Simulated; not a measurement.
**Geometry relaxation of Mg$_{2}$As (part 1 of 3)**

The run: geometry relaxation of Mg$_{2}$As (P1, 6 atoms in the cell). Method and program: DFT PBE, scalar-relativistic, plane waves, PAW.

The structure was built on a prototype by a generator; it need not be a known phase. The run did not end well. It belongs to a series of runs on one base structure; here: AlB2 type (P6/mmm, No. 191); cell x2, atoms moved at random (sigma 0.15 Å) and cell strained at random (1.5 %), then relaxed without symmetry. Figures and captions count atoms from 1; the log counts them from 0 in places.

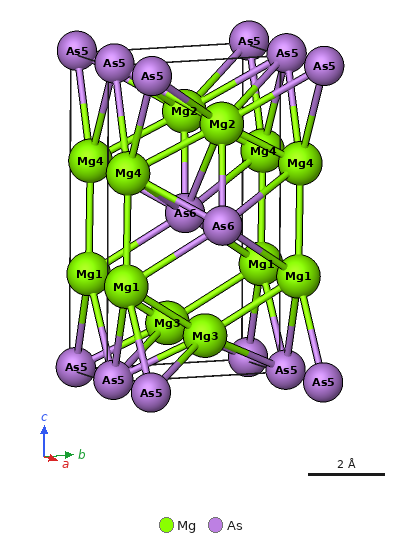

*The structure as given in the input (ball-and-stick view of the cell of the calculation, repeated 2 × 1 × 1, seen slightly off an axis; atoms are numbered from 1 in the order of the input).*

### Input file
```yaml
crystal:
  lattice:
    - [-0.0581400746, 0.0164013232, 3.0892178992]
    - [4.8489915246, 0.0346911928, -0.0930229301]
    - [0.0600869086, 8.3917034331, 0.0454520991]
  atoms:
    - { symbol: Mg, position: [0.575477238, -0.0171474892, 0.3258716651] }
    - { symbol: Mg, position: [0.5732921821, 0.5353263865, 0.8221500004] }
    - { symbol: Mg, position: [0.4005282604, 0.4795031642, 0.1479574416] }
    - { symbol: Mg, position: [0.5014131834, 0.0072525596, 0.6795231563] }
    - { symbol: As, position: [0.0401171209, 1.0267621361, 0.00828795] }
    - { symbol: As, position: [-0.0908279848, 0.4683032427, 0.5162097867] }
basis:
  ecutwfc: 420
kpoints:
  mp_grid: { grid: [8, 6, 4] }
hamiltonian:
  xc: pbe
scf:
  occupations: { method: gaussian, width: 0.1 }
output:
  forces: true
  stress: true
  eigenvalues: true
relax:
  adjacent_minimum: "off"
  f_tol: 0.015
  max_steps: 120
  cell: { stress_tol: 0.15 }
```

Run as:
```bash
dft run input.yaml --threads 1 --pin off --max-ram 2560MiB --backend cpu --events-out ev --progress --plain --runs-dir out
```

### What the program printed
```
Engine: dft, aarch64-unknown-linux-gnu
Pseudopotentials: kind: paw
Pseudopotential: Mg, paw, valence charge 10, recommended cutoff 420 eV (normal), Mg.paw
Pseudopotential: As, paw, valence charge 15, recommended cutoff 420 eV (normal), As.paw
Functional definition: PBE
  parameter kappa = 0.804
  parameter beta = 0.06672455060314922
  exchange = pbe_x(kappa = kappa, mu = beta*pi^2/3)
  correlation = pbe_c(beta = beta)
Crystal: 6 atoms, lattice volume = 125.649 Å³
Basis set: ecut = 420 eV, 2441 PW (Γ), exchange–correlation on 48×72×120 points (8 copies of the dense FFT grid, shifted against one another)
Bands: 42, of which v1, the nominal top of the filled ones, is band 35 counted from 1 (34 counted from 0)
Symmetry: 1 space group operations
Space group: P1 (ITA 1), of the structure as read, at distance tolerance 5.0e-5 Å
k-points: 100 of 192 (time reversal used)
Non-local potential: Mg, projectors of the file, l = 0: 3, l = 1: 2, l = 2: 1
Non-local potential: As, projectors of the file, l = 0: 2, l = 1: 2, l = 2: 3, l = 3: 1
PAW form: soft (Blöchl's): semilocal exchange-correlation on the pseudo side does not see the compensation charge
PAW one-centre angular grid: Mg, 110 points (default); XC on 64 Gauss nodes
PAW one-centre angular grid: As, 590 points (default); XC on 64 Gauss nodes
Initial density: superposition of atomic densities (neutral atoms: chi_scale 0, normalization atom), corrected by the library's trained network
Initial wavefunctions: pseudopotential atomic-orbital guess
Functional: x = pbe(κ = 0.804, μ = 0.2195149727645171), c = pbe(β = 0.06672455060314922)
SCF iter   1: F=—  HF=-17406.934565 eV  |F-HF|=—  |Δ(HF+E_count)|=         —  Δρ=1.28e-3  dr2=3.92e-3  ethr=1.77e-3  ⟨swp⟩=7.4  Hψ=17434  notcnv=0  defer=1
preconditioner: auto → Kerker (q_TF=auto, 2.475 Å⁻¹)  [metal: Δε(μ)=0.021 eV  Ē_g=7.141 eV  σ=0.100 eV  W_gap=0.12  n_scr=26 (ndim 8)  ℏωp=14.1 eV  f_vac=0.000  D(μ)=3.78/eV (n_scr^D=22)]
SCF iter   2: F=—  HF=-17406.933233 eV  |F-HF|=—  |Δ(HF+E_count)|=   1.33e-3  Δρ=8.48e-4  dr2=1.94e-3  ethr=5.60e-6  ⟨swp⟩=1.8  Hψ=5942  notcnv=0  defer=1
SCF iter   3: F=—  HF=-17406.932874 eV  |F-HF|=—  |Δ(HF+E_count)|=   3.59e-4  Δρ=1.83e-4  dr2=4.73e-5  ethr=2.77e-6  ⟨swp⟩=2.0  Hψ=4955  notcnv=0  defer=1
SCF iter   4: F=—  HF=-17406.932869 eV  |F-HF|=—  |Δ(HF+E_count)|=   4.99e-6  Δρ=1.01e-4  dr2=1.40e-5  ethr=6.76e-8  ⟨swp⟩=2.1  Hψ=6359  notcnv=0  defer=1
SCF iter   5: F=—  HF=-17406.932867 eV  |F-HF|=—  |Δ(HF+E_count)|=   1.41e-6  Δρ=2.75e-5  dr2=2.32e-6  ethr=2.00e-8  ⟨swp⟩=2.0  Hψ=5443  notcnv=0  defer=1
SCF iter   6: F=—  HF=-17406.932867 eV  |F-HF|=—  |Δ(HF+E_count)|=   9.43e-7  Δρ=1.05e-5  dr2=2.52e-7  ethr=3.31e-9  ⟨swp⟩=2.0  Hψ=5954  notcnv=0  defer=1
SCF iter   7: F=-17406.932866 eV  HF=-17406.932867 eV  |F-HF|=2.86e-8  |Δ(HF+E_count)|=   3.89e-8  Δρ=3.14e-6  dr2=3.84e-8  ethr=1.43e-10  ⟨swp⟩=8.6  Hψ=16720  notcnv=0
SCF 1 converged in 7 iterations: F = -17406.932866 eV  dr2 = 3.84e-8
  greatest PAW one-centre occupation: 1.000 electrons in one spin orbital (limit 2), on the Mg atom at site 1 (counted from 0), in its partial waves of l = 0
relax step   1: F+E_penalty+E_count = -17406.93286649 eV  Δ(F+E_penalty+E_count) = +0.000e0 eV  max|allowed force component| = 6.114e-1 eV/Å  Δτ_max = 0.0000 Å  P = +1.580 GPa  Ω = 125.649 Å³  (7 SCF iters, dr2 threshold 1.00e-7 eV, accepted)
Crystal: 6 atoms, lattice volume = 125.883 Å³
Initial density: handed on by an earlier stage of this run
Initial wavefunctions: those handed on with the density
iter 1 solved again at ethr=3.30e-4 eV; its pass at ethr=3.10e-3 eV (dr2=2.31e-1 eV) is discarded
SCF iter   1: F=—  HF=-17407.433093 eV  |F-HF|=—  |Δ(HF+E_count)|=         —  Δρ=1.01e-2  dr2=2.32e-1  ethr=3.30e-4  ⟨swp⟩=1.0  Hψ=20691  notcnv=0
preconditioner: auto → Kerker (q_TF=auto, 2.474 Å⁻¹)  [metal: Δε(μ)=0.026 eV  Ē_g=7.139 eV  σ=0.100 eV  W_gap=0.15  n_scr=24 (ndim 8)  ℏωp=14.0 eV  f_vac=0.000  D(μ)=2.43/eV (n_scr^D=10)]
SCF iter   2: F=—  HF=-17407.411136 eV  |F-HF|=—  |Δ(HF+E_count)|=   2.20e-2  Δρ=5.82e-3  dr2=1.02e-1  ethr=3.30e-4  ⟨swp⟩=1.4  Hψ=4252  notcnv=0
SCF iter   3: F=—  HF=-17407.398141 eV  |F-HF|=—  |Δ(HF+E_count)|=   1.30e-2  Δρ=8.91e-4  dr2=3.11e-3  ethr=1.46e-4  ⟨swp⟩=2.3  Hψ=6083  notcnv=0
SCF iter   4: F=—  HF=-17407.397405 eV  |F-HF|=—  |Δ(HF+E_count)|=   7.36e-4  Δρ=5.35e-4  dr2=8.33e-4  ethr=4.45e-6  ⟨swp⟩=2.0  Hψ=6023  notcnv=0
SCF iter   5: F=—  HF=-17407.397165 eV  |F-HF|=—  |Δ(HF+E_count)|=   2.40e-4  Δρ=1.59e-4  dr2=7.95e-5  ethr=1.19e-6  ⟨swp⟩=2.0  Hψ=5744  notcnv=0
SCF iter   6: F=—  HF=-17407.397197 eV  |F-HF|=—  |Δ(HF+E_count)|=   3.12e-5  Δρ=5.93e-5  dr2=1.28e-5  ethr=1.14e-7  ⟨swp⟩=2.2  Hψ=5879  notcnv=0
SCF iter   7: F=—  HF=-17407.397196 eV  |F-HF|=—  |Δ(HF+E_count)|=   1.09e-6  Δρ=1.68e-5  dr2=1.32e-6  ethr=1.84e-8  ⟨swp⟩=2.6  Hψ=6512  notcnv=0
SCF iter   8: F=-17407.397195 eV  HF=-17407.397195 eV  |F-HF|=6.55e-7  |Δ(HF+E_count)|=   1.37e-7  Δρ=7.13e-6  dr2=3.15e-7  ethr=8.57e-10  ⟨swp⟩=7.1  Hψ=19486  notcnv=0
SCF 2 converged in 8 iterations: F = -17407.397195 eV  dr2 = 3.15e-7
relax step   2: F+E_penalty+E_count = -17407.39719475 eV  Δ(F+E_penalty+E_count) = -4.643e-1 eV  max|allowed force component| = 4.516e-1 eV/Å  Δτ_max = 0.1963 Å  P = +0.428 GPa  Ω = 125.883 Å³  energy of the carried Pulay correction = -1.502e-5 eV  (8 SCF iters, dr2 threshold 6.00e-7 eV, accepted)
Crystal: 6 atoms, lattice volume = 125.045 Å³
Basis set: ecut = 420 eV, 2433 PW (Γ), exchange–correlation on 48×72×120 points (8 copies of the dense FFT grid, shifted against one another)
iter 1 solved again at ethr=3.38e-4 eV; its pass at ethr=3.10e-3 eV (dr2=2.37e-1 eV) is discarded
SCF iter   1: F=—  HF=-17407.762087 eV  |F-HF|=—  |Δ(HF+E_count)|=         —  Δρ=1.08e-2  dr2=2.38e-1  ethr=3.38e-4  ⟨swp⟩=1.0  Hψ=21370  notcnv=0
preconditioner: auto → Kerker (q_TF=auto, 2.477 Å⁻¹)  [metal: Δε(μ)=0.045 eV  Ē_g=7.182 eV  σ=0.100 eV  W_gap=0.25  n_scr=24 (ndim 8)  ℏωp=14.1 eV  f_vac=0.000  D(μ)=1.98/eV (n_scr^D=10)]
SCF iter   2: F=—  HF=-17407.744864 eV  |F-HF|=—  |Δ(HF+E_count)|=   1.72e-2  Δρ=6.08e-3  dr2=1.02e-1  ethr=3.38e-4  ⟨swp⟩=1.7  Hψ=4337  notcnv=0
SCF iter   3: F=—  HF=-17407.735571 eV  |F-HF|=—  |Δ(HF+E_count)|=   9.29e-3  Δρ=7.72e-4  dr2=2.98e-3  ethr=1.46e-4  ⟨swp⟩=2.0  Hψ=5232  notcnv=0
SCF iter   4: F=—  HF=-17407.735128 eV  |F-HF|=—  |Δ(HF+E_count)|=   4.43e-4  Δρ=2.49e-4  dr2=1.35e-4  ethr=4.26e-6  ⟨swp⟩=2.7  Hψ=6639  notcnv=0
SCF iter   5: F=—  HF=-17407.735118 eV  |F-HF|=—  |Δ(HF+E_count)|=   1.04e-5  Δρ=9.63e-5  dr2=1.78e-5  ethr=1.93e-7  ⟨swp⟩=2.0  Hψ=7385  notcnv=0
SCF iter   6: F=—  HF=-17407.735112 eV  |F-HF|=—  |Δ(HF+E_count)|=   5.94e-6  Δρ=4.60e-5  dr2=2.93e-6  ethr=2.54e-8  ⟨swp⟩=2.0  Hψ=6750  notcnv=0
SCF iter   7: F=-17407.735112 eV  HF=-17407.735112 eV  |F-HF|=1.12e-7  |Δ(HF+E_count)|=   6.59e-8  Δρ=1.38e-5  dr2=3.91e-7  ethr=8.57e-10  ⟨swp⟩=7.5  Hψ=21614  notcnv=0
SCF 3 converged in 7 iterations: F = -17407.735112 eV  dr2 = 3.91e-7
  greatest PAW one-centre occupation: 1.000 electrons in one spin orbital (limit 2), on the Mg atom at site 0 (counted from 0), in its partial waves of l = 0
relax step   3: F+E_penalty+E_count = -17407.73511170 eV  Δ(F+E_penalty+E_count) = -3.379e-1 eV  max|allowed force component| = 4.379e-1 eV/Å  Δτ_max = 0.1965 Å  P = +0.210 GPa  Ω = 125.045 Å³  energy of the carried Pulay correction = +3.878e-5 eV  (7 SCF iters, dr2 threshold 6.00e-7 eV, accepted)
Crystal: 6 atoms, lattice volume = 124.374 Å³
Basis set: ecut = 420 eV, 2399 PW (Γ), exchange–correlation on 48×72×120 points (8 copies of the dense FFT grid, shifted against one another)
iter 1 solved again at ethr=5.90e-4 eV; its pass at ethr=3.10e-3 eV (dr2=4.13e-1 eV) is discarded
SCF iter   1: F=—  HF=-17408.105397 eV  |F-HF|=—  |Δ(HF+E_count)|=         —  Δρ=1.26e-2  dr2=4.14e-1  ethr=5.90e-4  ⟨swp⟩=1.0  Hψ=21034  notcnv=0
preconditioner: auto → Kerker (q_TF=auto, 2.479 Å⁻¹)  [metal: Δε(μ)=0.020 eV  Ē_g=7.255 eV  σ=0.100 eV  W_gap=0.11  n_scr=24 (ndim 8)  ℏωp=14.1 eV  f_vac=0.000  D(μ)=2.07/eV (n_scr^D=10)]
SCF iter   2: F=—  HF=-17408.071928 eV  |F-HF|=—  |Δ(HF+E_count)|=   3.35e-2  Δρ=7.13e-3  dr2=1.79e-1  ethr=5.90e-4  ⟨swp⟩=2.0  Hψ=4816  notcnv=0
SCF iter   3: F=—  HF=-17408.051443 eV  |F-HF|=—  |Δ(HF+E_count)|=   2.05e-2  Δρ=9.91e-4  dr2=6.23e-3  ethr=2.56e-4  ⟨swp⟩=2.1  Hψ=5241  notcnv=0
SCF iter   4: F=—  HF=-17408.050367 eV  |F-HF|=—  |Δ(HF+E_count)|=   1.08e-3  Δρ=3.37e-4  dr2=2.49e-4  ethr=8.90e-6  ⟨swp⟩=2.0  Hψ=5965  notcnv=0
SCF iter   5: F=—  HF=-17408.050271 eV  |F-HF|=—  |Δ(HF+E_count)|=   9.59e-5  Δρ=1.61e-4  dr2=4.91e-5  ethr=3.56e-7  ⟨swp⟩=2.3  Hψ=6811  notcnv=0
SCF iter   6: F=—  HF=-17408.050263 eV  |F-HF|=—  |Δ(HF+E_count)|=   7.86e-6  Δρ=6.63e-5  dr2=7.34e-6  ethr=7.02e-8  ⟨swp⟩=2.0  Hψ=6116  notcnv=0
SCF iter   7: F=—  HF=-17408.050263 eV  |F-HF|=—  |Δ(HF+E_count)|=   5.25e-8  Δρ=2.06e-5  dr2=8.03e-7  ethr=1.05e-8  ⟨swp⟩=2.5  Hψ=6996  notcnv=0
SCF iter   8: F=-17408.050263 eV  HF=-17408.050263 eV  |F-HF|=1.05e-7  |Δ(HF+E_count)|=   2.03e-9  Δρ=5.60e-6  dr2=8.35e-8  ethr=8.57e-10  ⟨swp⟩=7.1  Hψ=19239  notcnv=0
SCF 4 converged in 8 iterations: F = -17408.050263 eV  dr2 = 8.35e-8
relax step   4: F+E_penalty+E_count = -17408.05026277 eV  Δ(F+E_penalty+E_count) = -3.152e-1 eV  max|allowed force component| = 2.513e-1 eV/Å  Δτ_max = 0.1958 Å  P = +0.255 GPa  Ω = 124.374 Å³  energy of the carried Pulay correction = +8.209e-5 eV  (8 SCF iters, dr2 threshold 6.00e-7 eV, accepted)
Crystal: 6 atoms, lattice volume = 124.699 Å³
Basis set: ecut = 420 eV, 2413 PW (Γ), exchange–correlation on 48×72×120 points (8 copies of the dense FFT grid, shifted against one another)
iter 1 solved again at ethr=1.09e-3 eV; its pass at ethr=3.10e-3 eV (dr2=7.65e-1 eV) is discarded
SCF iter   1: F=—  HF=-17408.315833 eV  |F-HF|=—  |Δ(HF+E_count)|=         —  Δρ=1.39e-2  dr2=7.62e-1  ethr=1.09e-3  ⟨swp⟩=1.0  Hψ=20757  notcnv=0
preconditioner: auto → Kerker (q_TF=auto, 2.478 Å⁻¹)  [metal: Δε(μ)=0.033 eV  Ē_g=7.279 eV  σ=0.100 eV  W_gap=0.19  n_scr=26 (ndim 8)  ℏωp=14.1 eV  f_vac=0.000  D(μ)=2.51/eV (n_scr^D=10)]
SCF iter   2: F=—  HF=-17408.244331 eV  |F-HF|=—  |Δ(HF+E_count)|=   7.15e-2  Δρ=7.97e-3  dr2=3.41e-1  ethr=1.09e-3  ⟨swp⟩=2.0  Hψ=4852  notcnv=0
SCF iter   3: F=—  HF=-17408.196268 eV  |F-HF|=—  |Δ(HF+E_count)|=   4.81e-2  Δρ=1.39e-3  dr2=1.39e-2  ethr=4.87e-4  ⟨swp⟩=2.7  Hψ=5468  notcnv=0
SCF iter   4: F=—  HF=-17408.194107 eV  |F-HF|=—  |Δ(HF+E_count)|=   2.16e-3  Δρ=4.53e-4  dr2=6.30e-4  ethr=1.99e-5  ⟨swp⟩=2.0  Hψ=6087  notcnv=0
SCF iter   5: F=—  HF=-17408.193410 eV  |F-HF|=—  |Δ(HF+E_count)|=   6.97e-4  Δρ=2.45e-4  dr2=1.41e-4  ethr=9.00e-7  ⟨swp⟩=2.0  Hψ=6136  notcnv=0
SCF iter   6: F=—  HF=-17408.193434 eV  |F-HF|=—  |Δ(HF+E_count)|=   2.36e-5  Δρ=8.46e-5  dr2=1.37e-5  ethr=2.01e-7  ⟨swp⟩=2.0  Hψ=5894  notcnv=0
SCF iter   7: F=—  HF=-17408.193432 eV  |F-HF|=—  |Δ(HF+E_count)|=   2.03e-6  Δρ=2.53e-5  dr2=1.16e-6  ethr=1.96e-8  ⟨swp⟩=2.0  Hψ=6689  notcnv=0
SCF iter   8: F=-17408.193431 eV  HF=-17408.193432 eV  |F-HF|=6.71e-8  |Δ(HF+E_count)|=   1.14e-7  Δρ=7.97e-6  dr2=1.09e-7  ethr=8.57e-10  ⟨swp⟩=6.3  Hψ=18550  notcnv=0
SCF 5 converged in 8 iterations: F = -17408.193431 eV  dr2 = 1.09e-7
  greatest PAW one-centre occupation: 1.000 electrons in one spin orbital (limit 2), on the Mg atom at site 2 (counted from 0), in its partial waves of l = 0
relax step   5: F+E_penalty+E_count = -17408.19343148 eV  Δ(F+E_penalty+E_count) = -1.432e-1 eV  max|allowed force component| = 1.319e-1 eV/Å  Δτ_max = 0.2000 Å  P = +0.283 GPa  Ω = 124.699 Å³  energy of the carried Pulay correction = +6.111e-5 eV  (8 SCF iters, dr2 threshold 6.00e-7 eV, accepted)
Crystal: 6 atoms, lattice volume = 126.089 Å³
Basis set: ecut = 420 eV, 2459 PW (Γ), exchange–correlation on 48×72×120 points (8 copies of the dense FFT grid, shifted against one another)
iter 1 solved again at ethr=3.57e-4 eV; its pass at ethr=3.10e-3 eV (dr2=2.50e-1 eV) is discarded
SCF iter   1: F=—  HF=-17408.356537 eV  |F-HF|=—  |Δ(HF+E_count)|=         —  Δρ=1.06e-2  dr2=2.50e-1  ethr=3.57e-4  ⟨swp⟩=1.0  Hψ=20105  notcnv=0
preconditioner: auto → Kerker (q_TF=auto, 2.473 Å⁻¹)  [metal: Δε(μ)=0.010 eV  Ē_g=7.283 eV  σ=0.100 eV  W_gap=0.06  n_scr=26 (ndim 8)  ℏωp=14.0 eV  f_vac=0.000  D(μ)=2.89/eV (n_scr^D=14)]
SCF iter   2: F=—  HF=-17408.327946 eV  |F-HF|=—  |Δ(HF+E_count)|=   2.86e-2  Δρ=6.05e-3  dr2=1.07e-1  ethr=3.57e-4  ⟨swp⟩=2.0  Hψ=4660  notcnv=0
SCF iter   3: F=—  HF=-17408.312153 eV  |F-HF|=—  |Δ(HF+E_count)|=   1.58e-2  Δρ=9.32e-4  dr2=4.43e-3  ethr=1.52e-4  ⟨swp⟩=2.1  Hψ=5444  notcnv=0
SCF iter   4: F=—  HF=-17408.311513 eV  |F-HF|=—  |Δ(HF+E_count)|=   6.39e-4  Δρ=1.94e-4  dr2=1.98e-4  ethr=6.32e-6  ⟨swp⟩=2.1  Hψ=5616  notcnv=0
SCF iter   5: F=—  HF=-17408.311460 eV  |F-HF|=—  |Δ(HF+E_count)|=   5.30e-5  Δρ=1.08e-4  dr2=4.11e-5  ethr=2.82e-7  ⟨swp⟩=2.4  Hψ=6151  notcnv=0
SCF iter   6: F=—  HF=-17408.311441 eV  |F-HF|=—  |Δ(HF+E_count)|=   1.95e-5  Δρ=5.55e-5  dr2=5.37e-6  ethr=5.88e-8  ⟨swp⟩=2.0  Hψ=6105  notcnv=0
SCF iter   7: F=-17408.311440 eV  HF=-17408.311440 eV  |F-HF|=2.28e-7  |Δ(HF+E_count)|=   6.33e-7  Δρ=1.48e-5  dr2=5.37e-7  ethr=8.57e-10  ⟨swp⟩=4.4  Hψ=20571  notcnv=0
SCF 6 converged in 7 iterations: F = -17408.311440 eV  dr2 = 5.37e-7
relax step   6: F+E_penalty+E_count = -17408.31143996 eV  Δ(F+E_penalty+E_count) = -1.180e-1 eV  max|allowed force component| = 1.544e-1 eV/Å  Δτ_max = 0.2000 Å  P = +0.002 GPa  Ω = 126.089 Å³  energy of the carried Pulay correction = -2.816e-5 eV  (7 SCF iters, dr2 threshold 6.00e-7 eV, accepted)
Crystal: 6 atoms, lattice volume = 126.524 Å³
Basis set: ecut = 420 eV, 2483 PW (Γ), exchange–correlation on 48×72×120 points (8 copies of the dense FFT grid, shifted against one another)
iter 1 solved again at ethr=4.37e-4 eV; its pass at ethr=3.10e-3 eV (dr2=3.06e-1 eV) is discarded
```

Timing: the PBE cell relaxation behind this (6 atoms in its input) was stopped at its time limit after 21 min of wall time on one thread of Arm Neoverse N1, with a peak memory of 0.67 GiB. The host was shared, and the program was a development build.
